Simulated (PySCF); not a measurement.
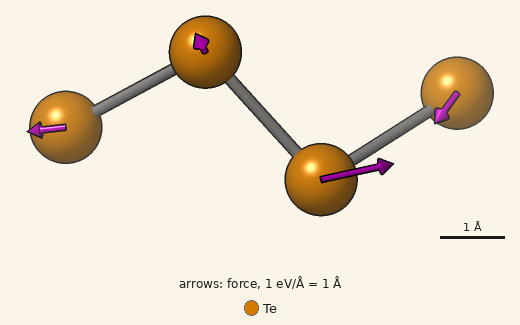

Starting geometry of Te$_{4}$ (charge −2) with the computed forces as purple arrows. The picture is a ball-and-stick view, seen face on.

The start comes from GFN2-xTB. Its atoms were then displaced at random by about 0.03 Å.

Level of theory: PBE0-D3(BJ)/def2-SVP geometry optimisation, gas phase (PySCF). 

What follows when this structure is relaxed?

Answer. It isn't relaxed: the largest force vector, on a Te atom, is 1.26 eV/Å. The final displacements follow the starting forces only in part (cosine between the two patterns 0.46). A Te atom moves most after the best rigid fit: 0.37 Å. Near-neighbour distances that change, for instance: Te–Te 2.879 → 2.752 Å, Te–Te 2.720 → 2.803 Å, Te–Te 2.699 → 2.752 Å. Bond angles that change, for instance: Te–Te–Te 100.4° → 116.0°, Te–Te–Te 101.4° → 116.0°. Among other motions, groups turn about Te–Te by about 25°. The energy falls by 0.249 eV in 7 geometry steps. Cost: 58 s on 1 thread of Intel(R) Xeon(R) Platinum 8559C, with other jobs on the host.

Limits of the set-up: the basis has no diffuse functions, which an anion needs.
